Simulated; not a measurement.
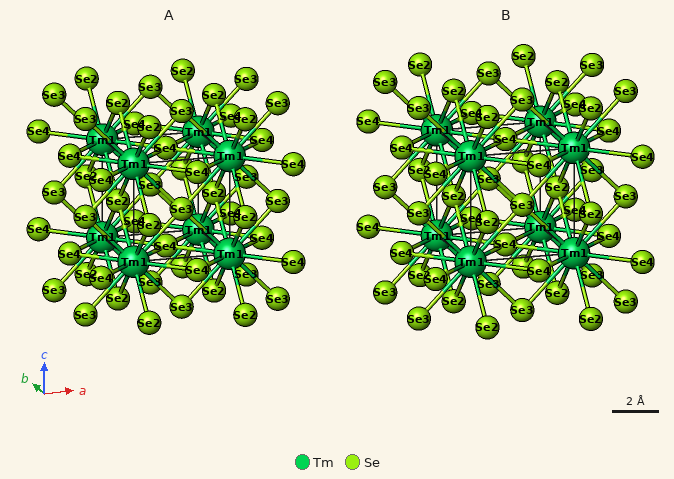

Two geometries of solid TmSe3 (a generated structure, set up in Pm-3m) (coarse preliminary run), drawn at one scale. One is the start of a relaxation, the other its converged end. The picture is a ball-and-stick view of the cell of the calculation, seen slightly off an axis.

Method: DFT PBE, scalar-relativistic, plane waves, PAW; 4f electrons in the core of a trivalent norm-conserving potential. Set-up: plane-wave cutoff 690 eV; k-point mesh 4 × 4 × 4; occupations gaussian; smearing width 0.1 eV; no spin polarisation; cell and atoms relaxed; force threshold 0.04 eV/Å; at most 70 steps.

### Which of the two is the end point?

Structure A is the relaxed one. The energy falls by 214 meV per atom in 3 accepted moves (4 points after the start). All forces vanish by symmetry, so only the cell relaxes. Pressure: −10.15 GPa at the start and −0.33 GPa at the end. The SCF was repeated once at an unchanged geometry on a basis and grid sized afresh for the cell, which shifted the energy by 1.2 meV per atom at most. The atoms keep their places relative to the cell (all moves are under 0.005 Å). The drawn cell changes as follows: a = b = c 4.774 → 4.434 Å (−7.1 %); the volume changes by −19.8 %. Among the contacts that change: Tm1–Se2 3.375 → 3.136 Å. The space group stays Pm-3m (No. 221).

Cost: the PBE cell relaxation behind this (4 atoms in its input) needed 57 s (wall time) on one thread of AMD EPYC (Zen 3), with a peak memory of 0.46 GiB. The command was `dft run input.yaml --threads 1 --pin off --max-ram 2560MiB --backend cpu --events-out ev --progress --plain --runs-dir out`. The host was shared with other jobs. The program was a development build.
